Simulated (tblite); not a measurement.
# Geometry relaxation of C3H3F3O

C3H3F3O (1,1,1-trifluoroacetone), computed with GFN2-xTB geometry optimisation, gas phase (tblite 0.8.0).

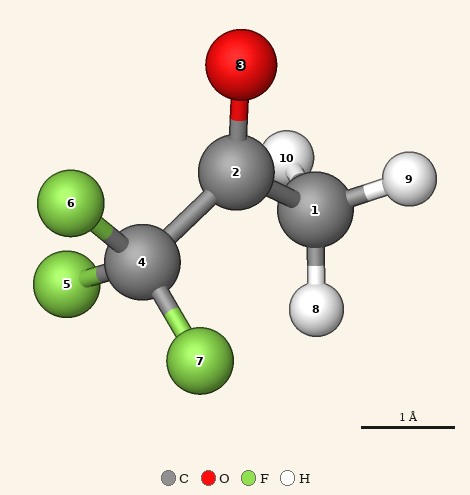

*The starting structure (ball-and-stick view, seen at a tilt; atoms are numbered from 1 in the order of the input).*

### The input
```
{"job": {"xc": "GFN2-xTB", "basis": "xTB", "kind": "relax"}, "charge": 0, "multiplicity": 1}
C     -1.265100    -0.033200    -0.199400
C     -0.043600     0.026100     0.562200
O     -0.039000     0.001900     1.831900
C      1.250900     0.056000    -0.188400
F      1.287000    -1.129100    -0.891900
F      2.268800    -0.017800     0.726900
F      1.328600     1.201000    -0.910700
H     -1.114200     0.261000    -1.237600
H     -1.936900     0.715600     0.290700
H     -1.701000    -1.062900    -0.073800
```

The first line tells a small driver script what to run in tblite; the rest is the geometry in Å.

Run on 1 CPU thread, shared host.

Launched with:
```bash
OMP_NUM_THREADS=1 python <driver script> task.json out
```

### Log
```
step      E/eV     max force
  0    -712.25780    5.842
  1    -712.40254    7.414
  2    -712.67292    1.286
  3    -712.73457    0.862
  4    -712.81884    0.503
  5    -712.83029    0.359
  6    -712.84802    0.222
  7    -712.84998    0.189
  8    -712.85360    0.112
  9    -712.85474    0.112
 10    -712.85580    0.101
 11    -712.85636    0.064
 12    -712.85687    0.067
 13    -712.85733    0.074
 14    -712.85789    0.084
 15    -712.85853    0.084
 16    -712.85919    0.057
 17    -712.85967    0.056
 18    -712.85994    0.043
 19    -712.86014    0.033
 20    -712.86033    0.041
 21    -712.86051    0.032
 22    -712.86064    0.038
 23    -712.86075    0.039
 24    -712.86090    0.045
 25    -712.86111    0.062
 26    -712.86134    0.052
 27    -712.86153    0.044
 28    -712.86167    0.042
 29    -712.86189    0.057
 30    -712.86232    0.105
 31    -712.86313    0.149
 32    -712.86428    0.158
 33    -712.86568    0.110
 34    -712.86729    0.121
 35    -712.86857    0.135
 36    -712.87010    0.184
 37    -712.87118    0.153
 38    -712.87324    0.094
 39    -712.87505    0.109
 40    -712.87662    0.147
 41    -712.87992    0.178
 42    -712.88201    0.121
 43    -712.88342    0.120
 44    -712.88443    0.113
 45    -712.88528    0.084
 46    -712.88672    0.085
 47    -712.88717    0.086
 48    -712.88753    0.058
 49    -712.88766    0.036
 50    -712.88777    0.032
 51    -712.88790    0.046
 52    -712.88802    0.037
 53    -712.88808    0.019
 54    -712.88810    0.009
 55    -712.88811    0.011
 56    -712.88813    0.013
 57    -712.88816    0.018
 58    -712.88823    0.028
 59    -712.88836    0.041
 60    -712.88857    0.081
 61    -712.88894    0.124
 62    -712.88947    0.145
 63    -712.89017    0.094
 64    -712.89092    0.092
 65    -712.89115    0.077
 66    -712.89157    0.078
 67    -712.89169    0.047
 68    -712.89180    0.036
 69    -712.89198    0.025
 70    -712.89205    0.022
 71    -712.89211    0.022
 72    -712.89215    0.019
 73    -712.89219    0.018
 74    -712.89222    0.013
 75    -712.89223    0.015
 76    -712.89224    0.006
 77    -712.89224    0.005
 78    -712.89225    0.003
```

### Trajectory as extended XYZ (Å, eV, eV/Å), 12 frames, from step=0 to step=78
```
10
Properties=species:S:1:pos:R:3:forces:R:3 step=0 energy=-712.25780
C    -1.2651   -0.0332   -0.1994   -1.5850   0.2450  -0.2400
C    -0.0436    0.0261    0.5622   -0.2760  -0.1480   5.8340
O    -0.0390    0.0019    1.8319    0.2510   0.1280  -4.2580
C     1.2509    0.0560   -0.1884    0.8700  -0.6410   1.0730
F     1.2870   -1.1291   -0.8919    0.4660   1.5240  -0.2260
F     2.2688   -0.0178    0.7269   -0.4100   0.3730  -1.4250
F     1.3286    1.2010   -0.9107    0.5370  -1.3770   0.0050
H    -1.1142    0.2610   -1.2376   -0.1510  -0.3620   0.0140
H    -1.9369    0.7156    0.2907    0.0850  -0.7760  -0.4450
H    -1.7010   -1.0629   -0.0738    0.2120   1.0330  -0.3310
10
Properties=species:S:1:pos:R:3:forces:R:3 step=7 energy=-712.84998
C    -1.2958   -0.0050   -0.1811   -0.0320  -0.0250   0.0220
C    -0.0693    0.0172    0.6697   -0.0460   0.0100  -0.0020
O    -0.0420    0.0103    1.8650    0.0270   0.0280  -0.1000
C     1.2669    0.0231   -0.1373   -0.0280  -0.0050  -0.0190
F     1.3352   -1.0438   -0.9522    0.0390  -0.0240   0.0820
F     2.3256    0.0085    0.6656    0.0540  -0.0540  -0.0940
F     1.3687    1.1025   -0.9292   -0.0550   0.0380   0.0550
H    -1.1157    0.2275   -1.2295    0.0990   0.0380   0.1560
H    -2.0160    0.6871    0.2551   -0.0430  -0.0580  -0.0950
H    -1.7220   -1.0088   -0.1161   -0.0150   0.0510  -0.0060
10
Properties=species:S:1:pos:R:3:forces:R:3 step=14 energy=-712.85789
C    -1.2971   -0.0066   -0.1774    0.0390   0.0050   0.0340
C    -0.0721    0.0162    0.6784    0.0000   0.0060   0.0020
O    -0.0327    0.0244    1.8723   -0.0400   0.0140  -0.0190
C     1.2624    0.0170   -0.1370   -0.0020  -0.0040   0.0020
F     1.3356   -1.0506   -0.9485   -0.0390   0.0040  -0.0140
F     2.3377    0.0013    0.6437   -0.0050  -0.0050   0.0100
F     1.3472    1.1054   -0.9195   -0.0350  -0.0090  -0.0150
H    -1.0811    0.2425   -1.2140   -0.0070  -0.0290   0.0710
H    -2.0371    0.6783    0.2359    0.0390  -0.0230  -0.0180
H    -1.7272   -1.0094   -0.1240    0.0500   0.0410  -0.0530
10
Properties=species:S:1:pos:R:3:forces:R:3 step=21 energy=-712.86051
C    -1.2866   -0.0063   -0.1739   -0.0120  -0.0030  -0.0180
C    -0.0714    0.0183    0.6903   -0.0230   0.0050   0.0220
O    -0.0379    0.0412    1.8837    0.0010   0.0060   0.0020
C     1.2537    0.0125   -0.1338    0.0210  -0.0040  -0.0110
F     1.3139   -1.0525   -0.9497   -0.0270  -0.0170  -0.0020
F     2.3394   -0.0046    0.6304    0.0270   0.0070   0.0110
F     1.3218    1.1011   -0.9186    0.0160   0.0090  -0.0030
H    -1.0563    0.2494   -1.2038   -0.0100   0.0220  -0.0100
H    -2.0343    0.6723    0.2324   -0.0030  -0.0300   0.0030
H    -1.7068   -1.0128   -0.1471    0.0110   0.0060   0.0060
10
Properties=species:S:1:pos:R:3:forces:R:3 step=28 energy=-712.86167
C    -1.2817   -0.0057   -0.1761   -0.0210   0.0040   0.0020
C    -0.0715    0.0279    0.6953   -0.0140   0.0110   0.0110
O    -0.0473    0.0553    1.8886    0.0320   0.0140   0.0030
C     1.2537    0.0125   -0.1302   -0.0010   0.0000  -0.0130
F     1.2874   -1.0581   -0.9414    0.0250  -0.0020  -0.0070
F     2.3503   -0.0112    0.6186   -0.0210  -0.0250   0.0260
F     1.3273    1.0974   -0.9194    0.0000   0.0000  -0.0180
H    -1.0544    0.2695   -1.2018   -0.0050   0.0060   0.0030
H    -2.0440    0.6504    0.2378   -0.0170   0.0030   0.0110
H    -1.6843   -1.0194   -0.1615    0.0220  -0.0110  -0.0190
10
Properties=species:S:1:pos:R:3:forces:R:3 step=35 energy=-712.86857
C    -1.2816    0.0060   -0.1691    0.0060  -0.0280   0.0220
C    -0.0764    0.0942    0.7074    0.0680  -0.0540  -0.0530
O    -0.0297    0.1683    1.8978   -0.0930   0.0780  -0.0600
C     1.2432    0.0011   -0.1301   -0.0370  -0.0420   0.0160
F     1.2044   -1.0876   -0.9193    0.0670   0.0150  -0.0090
F     2.3375   -0.0817    0.6204   -0.0540   0.0330  -0.0620
F     1.3757    1.0617   -0.9447    0.0190  -0.0430   0.0600
H    -1.0812    0.3966   -1.1646   -0.0030   0.0250   0.0460
H    -2.1312    0.5155    0.2802    0.0550  -0.0490   0.0420
H    -1.5252   -1.0555   -0.2682   -0.0290   0.0640  -0.0030
10
Properties=species:S:1:pos:R:3:forces:R:3 step=42 energy=-712.88201
C    -1.2872    0.0003   -0.1644   -0.0250   0.0070  -0.0130
C    -0.0778    0.1301    0.6905   -0.0630   0.0170   0.0550
O    -0.0441    0.3267    1.8679    0.0960   0.0060  -0.0440
C     1.2389   -0.0326   -0.1331    0.0570  -0.0230   0.0220
F     1.2032   -1.1187   -0.9234   -0.0680  -0.0260   0.0320
F     2.3108   -0.1403    0.6412    0.1130   0.0170   0.0390
F     1.4223    1.0189   -0.9482   -0.0200   0.0430   0.0200
H    -1.1442    0.5269   -1.1062   -0.0590  -0.0320   0.0000
H    -2.1629    0.3668    0.3635   -0.0010   0.0220  -0.0100
H    -1.4233   -1.0596   -0.3778   -0.0310  -0.0310  -0.1010
10
Properties=species:S:1:pos:R:3:forces:R:3 step=49 energy=-712.88766
C    -1.2922   -0.0086   -0.1618    0.0010   0.0070  -0.0040
C    -0.0773    0.1495    0.6856   -0.0100   0.0130   0.0000
O    -0.0334    0.4132    1.8490    0.0020  -0.0080   0.0160
C     1.2439   -0.0492   -0.1260   -0.0010   0.0070  -0.0010
F     1.1853   -1.1393   -0.9083   -0.0020   0.0020   0.0080
F     2.3166   -0.1678    0.6490   -0.0010  -0.0050   0.0060
F     1.4441    1.0003   -0.9411   -0.0020  -0.0040  -0.0250
H    -1.1973    0.5861   -1.0694    0.0050   0.0070   0.0100
H    -2.1766    0.2874    0.3967    0.0190  -0.0260  -0.0150
H    -1.3774   -1.0531   -0.4638   -0.0110   0.0070   0.0040
10
Properties=species:S:1:pos:R:3:forces:R:3 step=56 energy=-712.88813
C    -1.2912   -0.0095   -0.1611    0.0030   0.0090  -0.0030
C    -0.0776    0.1607    0.6853   -0.0030   0.0020   0.0110
O    -0.0335    0.4383    1.8455    0.0030  -0.0080  -0.0070
C     1.2428   -0.0514   -0.1250   -0.0040  -0.0050   0.0010
F     1.1732   -1.1458   -0.9004    0.0050  -0.0120   0.0020
F     2.3133   -0.1783    0.6519    0.0000   0.0110  -0.0010
F     1.4542    0.9891   -0.9485   -0.0020   0.0010  -0.0030
H    -1.2116    0.6114   -1.0526    0.0000   0.0070   0.0020
H    -2.1809    0.2509    0.4050    0.0000  -0.0010   0.0010
H    -1.3533   -1.0468   -0.4903   -0.0030  -0.0050  -0.0030
10
Properties=species:S:1:pos:R:3:forces:R:3 step=63 energy=-712.89017
C    -1.2904    0.0119   -0.1658    0.0160  -0.0140   0.0450
C    -0.0785    0.1366    0.6907    0.0150   0.0260  -0.0420
O    -0.0307    0.3863    1.8561   -0.0220  -0.0120   0.0780
C     1.2414   -0.0679   -0.1219    0.0450   0.0110  -0.0460
F     1.2143   -1.2205   -0.8136    0.0300   0.0480   0.0460
F     2.3251   -0.0796    0.6492   -0.0600  -0.0200  -0.0690
F     1.3939    0.9182   -1.0258   -0.0060  -0.0640   0.0530
H    -1.2109    0.7128   -0.9944   -0.0300   0.0060  -0.0600
H    -2.1839    0.2144    0.4160   -0.0200   0.0270   0.0280
H    -1.3448   -0.9937   -0.5807    0.0320  -0.0080  -0.0320
10
Properties=species:S:1:pos:R:3:forces:R:3 step=70 energy=-712.89205
C    -1.2892    0.0331   -0.1687   -0.0090   0.0080  -0.0040
C    -0.0785    0.1238    0.6937    0.0010  -0.0030   0.0090
O    -0.0362    0.3177    1.8708   -0.0020   0.0020  -0.0050
C     1.2416   -0.0708   -0.1214   -0.0060  -0.0070   0.0050
F     1.2476   -1.2621   -0.7430    0.0040   0.0000  -0.0020
F     2.3304   -0.0055    0.6365    0.0100  -0.0010  -0.0030
F     1.3551    0.8635   -1.0803   -0.0020  -0.0010   0.0020
H    -1.2168    0.7630   -0.9748   -0.0150  -0.0020   0.0060
H    -2.1828    0.2111    0.4235    0.0130  -0.0030  -0.0170
H    -1.3358   -0.9554   -0.6264    0.0070   0.0070   0.0080
10
Properties=species:S:1:pos:R:3:forces:R:3 step=78 energy=-712.89225
C    -1.2885    0.0362   -0.1696   -0.0010   0.0010   0.0000
C    -0.0785    0.1274    0.6939   -0.0010  -0.0030   0.0010
O    -0.0367    0.3285    1.8697    0.0000   0.0010   0.0000
C     1.2413   -0.0768   -0.1196   -0.0010   0.0010   0.0010
F     1.2484   -1.2760   -0.7257    0.0000   0.0000  -0.0010
F     2.3319    0.0002    0.6346    0.0020   0.0000   0.0000
F     1.3513    0.8451   -1.0910    0.0010   0.0000  -0.0010
H    -1.2327    0.7903   -0.9544   -0.0010   0.0010   0.0000
H    -2.1845    0.1828    0.4267    0.0000   0.0000  -0.0010
H    -1.3164   -0.9392   -0.6547    0.0000  -0.0020   0.0000
```

### Summary

- outcome: converged
- total energy: −712.8922 eV
- peak memory: 0.18 GiB

Time and hardware: the GFN2-xTB geometry optimisation behind this (10 atoms in its input) took 0.47 s (wall time) on one thread of Arm Neoverse N1. The machine was shared with other jobs.
